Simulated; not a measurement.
# The band structure of 1T-ZrSe₂ monolayer

1T-ZrSe₂ monolayer; a = 3.755 Å in the plane. The bands below were calculated with the PBE functional (a plane-wave cutoff of 420 eV and 12 × 12 × 1 k-points). Zero is the top of the valence band.

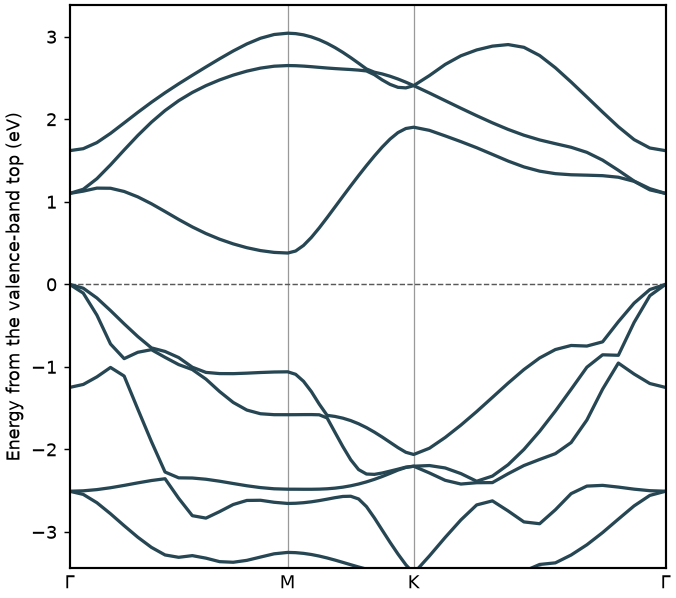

## Questions

1. Where on the path is the highest filled state?
2. Where does the lowest empty state lie?
3. Is the gap on this path direct, and how large is it?

## Answers

1. At Γ.
2. At M.
3. Indirect, 0.38 eV; the smallest vertical gap is 1.10 eV.

Gaps from PBE tend to fall short of measured ones, often by a third or more. Spin–orbit coupling isn't included.

Cost of the run (SCF, bands and DOS, PBE-D3(BJ), ZrSe2, 3 atoms, k-mesh 12×12×1, cutoff 420 eV): 15 s of wall time on 2 threads of Arm Neoverse V1, shared host.
